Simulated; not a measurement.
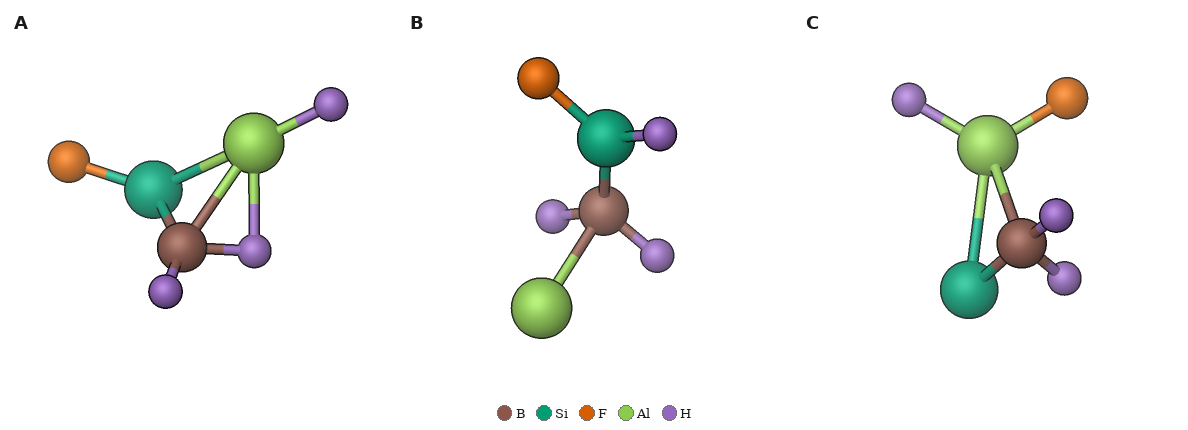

3 stationary structures of one formula. Geometries: PBE0-D4/def2-TZVP. Electronic energies: RHF-CCSD(T) (frozen core)/def2-TZVPP, without zero-point energy. No frequency run is at hand to confirm each as a minimum. Each is one conformer, not always the lowest.

Which structure is the most stable?

Answer. C is lowest (C1); B lies 9.4 kcal/mol above it (C1), A lies 16.2 kcal/mol above it (C1).

Cost: 3 timed runs behind this (CCSD(T)/def2-TZVPP; inputs of 7 atoms) took 15 to 17 s of wall time each, on 2 threads of Intel Xeon 6975P-C. The hosts were shared, and the program was a development build.
